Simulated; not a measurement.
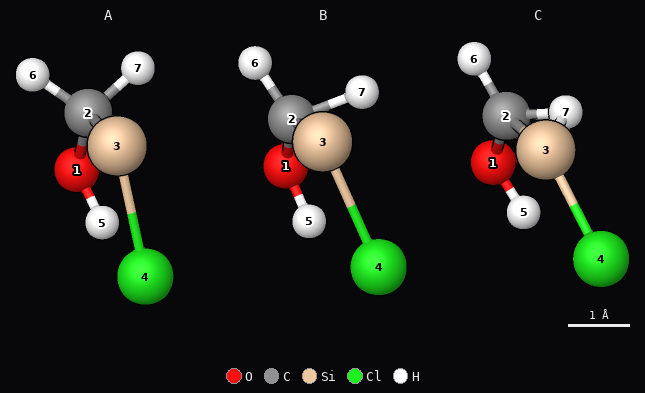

3 geometries from one relaxation of CH3ClOSi, in shuffled order. A ball-and-stick model, seen from a free direction.

The run was meant to prepare an end point of a later path (hydrogen shift) calculation, from a guessed geometry; whether the relaxed structure still is that end point isn't judged here.

These are results of RKS PBE-D4/6-31G, not measurements. Settings: no spin polarisation; force threshold 0.02 eV/Å; at most 50 steps.

Q: Put them in the order of the run, from the start to the converged end.

A: C, B, A. They are steps 0, 3, 12, at +98.2 kcal/mol, +7.70 kcal/mol relative to the last. After 11 accepted moves (12 points after the start) the energy has fallen by 98.2 kcal/mol. The largest force component goes from 10 to 0.0079 eV/Å. The line search rejected the trial step at point 8 of the run, counted from 0. The largest move after the best rigid fit is that of H7, 0.98 Å. Largest moves by element: H 0.98 Å, Cl 0.63 Å, Si 0.36 Å, O 0.28 Å, C 0.21 Å. Some distances before and after: Si3–H7 1.271 → 2.467 Å, Si3–Cl4 2.016 → 2.267 Å, C2–Si3 1.764 → 1.976 Å, O1–C2 1.388 → 1.438 Å. Bonds break: Si3–H7 (1.27 → 2.47 Å). Bond angles that change, for instance: Si3–C2–H7 45.8° → 101.9°, C2–Si3–Cl4 121.5° → 94.7°, Si3–C2–H6 122.0° → 106.8°. Cost: 33 s on 1 thread of Arm Neoverse V1, with other jobs on the host, peak memory 0.14 GiB.
